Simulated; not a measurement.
# Which axis? Three views of HfO₂

HfO₂, tetragonal, space group I4₁/acd (No. 142), with a = 5.113 Å and c = 10.224 Å. The picture shows the structure after relaxing cell and atoms with PBE.

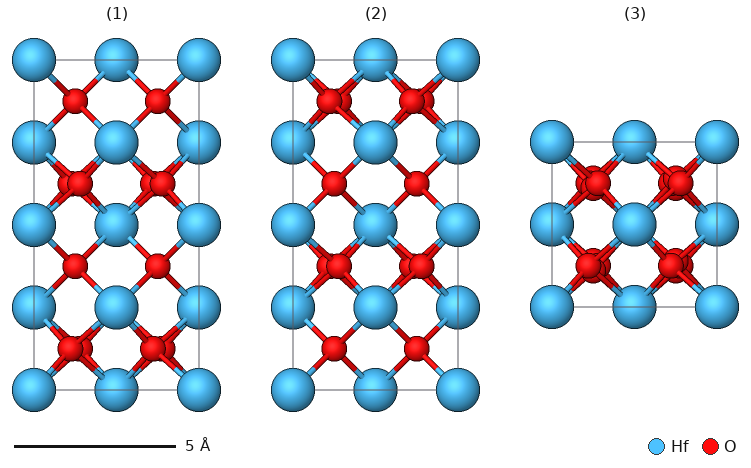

**Which panel looks down c?** Panel (3). Down c the outline of a tetragonal cell is a square, 5.11 Å on a side. The other two show rectangles of 5.11 by 10.22 Å.

Atoms that lie behind one another merge in such a view: the 39 balls drawn show at 27 places down a, 27 places down b and 25 places down c.

The structure was constructed for the calculation and doesn't come from an experiment.

Measured cost: 83 s on 4 threads of Arm Neoverse V1, shared host (cell relaxation, PBE, HfO2, 12 atoms, k-mesh 6×6×6, cutoff 420 eV).
